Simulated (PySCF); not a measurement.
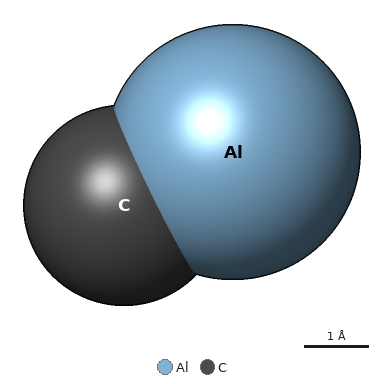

A diatomic species, drawn at its r2SCANh/def2-SVP (UKS) bond length. The species has charge +1 and is a spin triplet. Singly occupied orbitals: π↑↑. Program: PySCF 2.14.0; Al def2-SVP, C def2-SVP; non-relativistic.

Give the equilibrium distance, the harmonic wavenumber and the dissociation energy to ground-configuration atoms with PBE/def2-SVP (UKS); PBE0/def2-SVP (UKS); r2SCAN/def2-SVP (UKS); r2SCANh/def2-SVP (UKS).

The species is CAl(+).

```
                 level  r_e (Å)  ω_e (cm⁻¹)  D_e (eV)
    PBE/def2-SVP (UKS)    1.960         607      1.21
   PBE0/def2-SVP (UKS)    1.933         634      0.96
 r2SCAN/def2-SVP (UKS)    1.922         675      1.26
r2SCANh/def2-SVP (UKS)    1.917         680      1.18
```

The determinant isn't a pure spin state (⟨S²⟩ up to 2.61).
